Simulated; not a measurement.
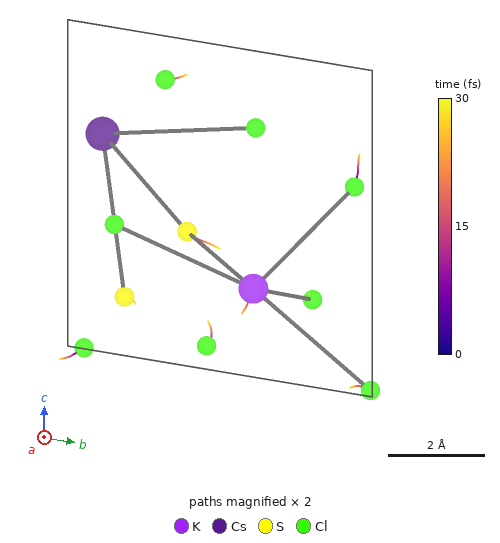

Molecular dynamics of an amorphous cell of composition CsKS2Cl8 (12 atoms in the cell), 30 fs long. Lines trace each atom's path, coloured by time; spheres stand at the starting positions. The excursions are magnified 2 times. Seen along the a axis in the simulation cell.

All numbers below come from DFT, PAW plane waves, LDA. Set-up: plane-wave cutoff 420 eV; k-point mesh 2 × 3 × 2; Fermi-Dirac smearing 0.05 eV; Langevin thermostat (NVT); set temperature 1200 K; time step 1 fs.

Describe the motion.

In the second half of the run the atoms are, in the root-mean-square, this far from where they began (common drift taken out): K 0.24 Å, S 0.23 Å, Cl 0.20 Å, Cs 0.09 Å. The run lasts only 30 fs, too short to tell vibration from diffusion. Over the second half the temperature averages 1718 K (spread ±169 K). That is above the set 1200 K, because the structure releases potential energy faster than the thermostat removes it. The potential energy still changes at the end, so equilibrium isn't shown. The potential energy in the second half lies on average 79.2 meV per atom below the first frame.

Limits of the set-up: the k-point mesh may be coarse for a cell with partly filled bands; the periodic images lie only 6.5 Å apart, so the values are limited by the cell's size.

The run behind this (12 atoms in its input) took 2.9 min (wall time) on 2 threads of Arm Neoverse V1. The command was `dft run input.yaml --threads 2 --pin off --max-ram 2560MiB --backend cpu --events-out ev --progress --plain --runs-dir out`. The host was shared with other jobs. The program was a development build.
